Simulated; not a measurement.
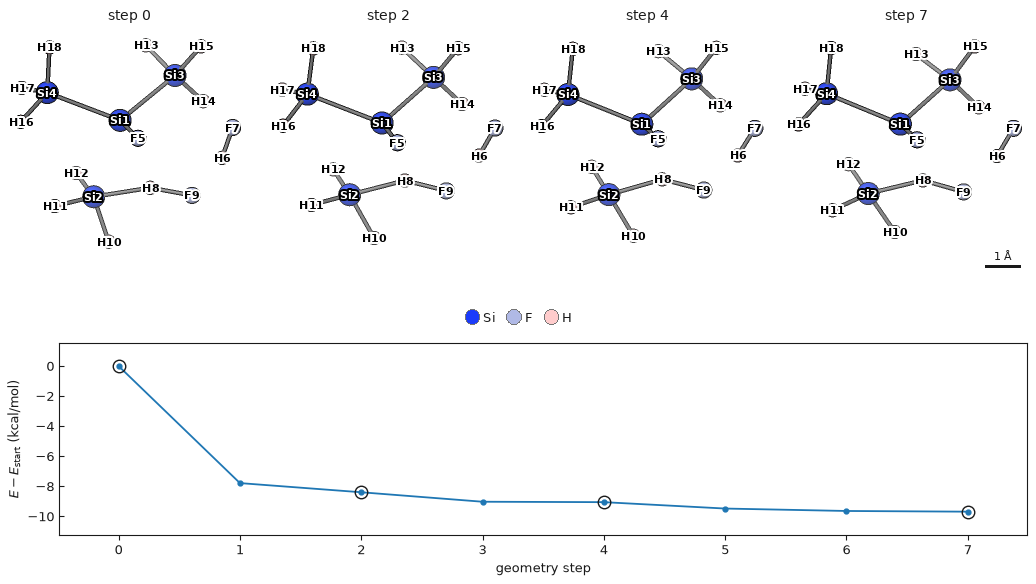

Frames of a constrained relaxation of Si₄H₁₁F₃, marked on the history of the run. Style: ball-and-stick. Shown at a tilt.

The reaction that was planned forms Si1–F7, H6–F9, Si2–H8 and breaks Si1–Si2, H6–F7, H8–F9 (atoms numbered from 1 in input order).

Method: RKS PBE0-D4/def2-SVP. (held fixed: the distance between atoms 1 (Si) and 7 (F), the distance between atoms 6 (H) and 9 (F), the distance between atoms 2 (Si) and 8 (H), the distance between atoms 1 (Si) and 2 (Si), the distance between atoms 6 (H) and 7 (F), the distance between atoms 8 (H) and 9 (F), counting from 1; force threshold 0.04 eV/Å; at most 150 steps)

Question: What happens along the run?

Answer: Over 7 geometry steps the energy falls by 9.68 kcal/mol. Largest force component left free by the constraints: 0.96 eV/Å at the start, 0.031 eV/Å at the end. The largest move after the best rigid fit is that of H10, 0.42 Å. By element the largest moves are H 0.42 Å, Si 0.24 Å, F 0.23 Å. Some distances before and after: Si1–H8 2.250 → 1.930 Å, Si3–H15 1.455 → 1.486 Å, Si3–H14 1.459 → 1.484 Å, Si3–H13 1.480 → 1.504 Å. Bond angles that change, for instance: Si3–Si1–Si4 122.1° → 115.0°, H8–Si2–H10 87.6° → 80.7°, Si3–Si1–F5 112.0° → 118.5°. From step 0 to 2: H8 moves most (0.25 Å), energy −8.39 kcal/mol. From step 2 to 4: H10 moves most (0.15 Å), energy −0.66 kcal/mol. From step 4 to 7: H10 moves most (0.16 Å), energy −0.63 kcal/mol.

```json
{"step": "0", "E − E(0), kcal/mol": "0.00", "largest force component, eV/Å": "0.9585"}
{"step": "1", "E − E(0), kcal/mol": "-7.78", "largest force component, eV/Å": "0.5075"}
{"step": "2", "E − E(0), kcal/mol": "-8.39", "largest force component, eV/Å": "0.7106"}
{"step": "3", "E − E(0), kcal/mol": "-9.02", "largest force component, eV/Å": "0.7652"}
{"step": "4", "E − E(0), kcal/mol": "-9.05", "largest force component, eV/Å": "0.2923"}
{"step": "5", "E − E(0), kcal/mol": "-9.47", "largest force component, eV/Å": "0.0770"}
{"step": "6", "E − E(0), kcal/mol": "-9.64", "largest force component, eV/Å": "0.0650"}
{"step": "7", "E − E(0), kcal/mol": "-9.68", "largest force component, eV/Å": "0.0308"}
```

The PBE0-D4/def2-SVP run behind this (18 atoms in its input) took 10 s of wall time on one NVIDIA H100 GPU, with 4 threads of AMD EPYC 7R13. Command: `dft run in.yaml --threads 4 --pin off --events-out ev --progress --plain --max-ram 66560MiB --backend cuda --devices 0, --max-vram 37GiB`. The host and GPU were shared with other jobs. The program was a development build.
